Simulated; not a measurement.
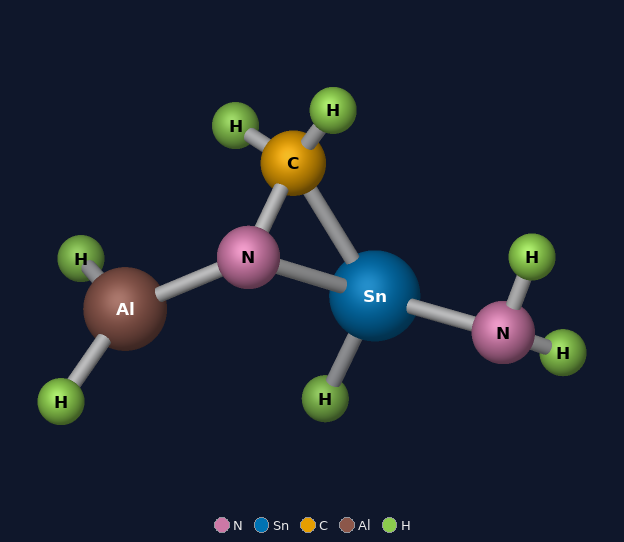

The structure as it stands in the input.

Input file:

```yaml
crystal:
  periodic: [false, false, false]
  atoms:
    - {symbol: N, position_ang: [-0.873500, 0.146600, -2.530700]}
    - {symbol: Sn, position_ang: [-0.719400, -0.504400, -0.614500]}
    - {symbol: C, position_ang: [-0.501700, 1.031200, 0.800500]}
    - {symbol: N, position_ang: [0.888300, 0.644100, 0.337200]}
    - {symbol: Al, position_ang: [1.721900, -0.587600, 1.514400]}
    - {symbol: H, position_ang: [-1.330500, 1.166100, -2.474900]}
    - {symbol: H, position_ang: [-1.615200, -0.407500, -2.997500]}
    - {symbol: H, position_ang: [-0.232200, -2.169900, -0.449100]}
    - {symbol: H, position_ang: [-0.743600, 2.057400, 0.494300]}
    - {symbol: H, position_ang: [-0.703600, 0.760900, 1.890500]}
    - {symbol: H, position_ang: [0.936800, -1.193900, 2.808600]}
    - {symbol: H, position_ang: [3.249600, -0.998100, 1.255200]}
basis:
  gaussian: {orbitals: def2-SVP}
hamiltonian: {xc: pbe, dispersion: d4}
relax: {f_tol: 0.03, max_steps: 200}
```

Command:

```sh
dft run in.yaml --threads 2 --pin off --events-out ev --progress --plain --max-ram 32768MiB --backend cpu
```

What the program printed (its end):

```
mean field -16545.63799462 eV, -608.0409812661 hartree, gradient 1.6e-5 eV, S^2 0.000000; 1 other end points of the search recorded, 0 dependent functions left out
the calculation of the forces begins
reference -16545.63804030 eV, -608.0409829447 hartree; 31, 31 occupied and 90, 90 virtual orbitals, 1392 factors
Total energy: -16545.95074619 eV, -608.0524746742 hartree
Atom 0 at    -0.507990    -0.209152    -2.323762 Å, force     0.008512     0.013888     0.008373 eV/Å
Atom 1 at    -1.483620    -0.969885    -0.671755 Å, force     0.014734     0.006671    -0.021099 eV/Å
Atom 2 at    -0.616815     1.448549     1.358473 Å, force     0.013648     0.016040     0.009843 eV/Å
Atom 3 at    -0.279061     0.339784     0.835322 Å, force    -0.000219    -0.004488     0.008093 eV/Å
Atom 4 at     1.183414    -0.925829     0.883185 Å, force     0.001049    -0.011212    -0.006845 eV/Å
Atom 5 at     0.420150     0.225578    -2.320043 Å, force    -0.024925    -0.015210     0.009330 eV/Å
Atom 6 at    -1.048239     0.089359    -3.140066 Å, force     0.003364    -0.004345     0.000108 eV/Å
Atom 7 at     0.190266    -1.980431    -0.086830 Å, force    -0.002183    -0.001339     0.002588 eV/Å
Atom 8 at    -1.579733     1.955353     1.111568 Å, force    -0.005252    -0.002488    -0.003901 eV/Å
Atom 9 at     0.030253     1.982870     2.094665 Å, force    -0.007988    -0.004381    -0.005491 eV/Å
Atom 10 at     1.370743    -1.609444     2.322506 Å, force     0.003392     0.007357    -0.003860 eV/Å
Atom 11 at     2.397532    -0.401852    -0.029263 Å, force    -0.004132    -0.000493     0.002863 eV/Å
Dipole moment:    -0.462399     0.549798    -0.095730 e Å
```

Run time: the run behind this (12 atoms in its input) took 48 s of wall time on 2 threads of AMD EPYC 7R13. The host was shared, so the time is rough. The program was a development build.
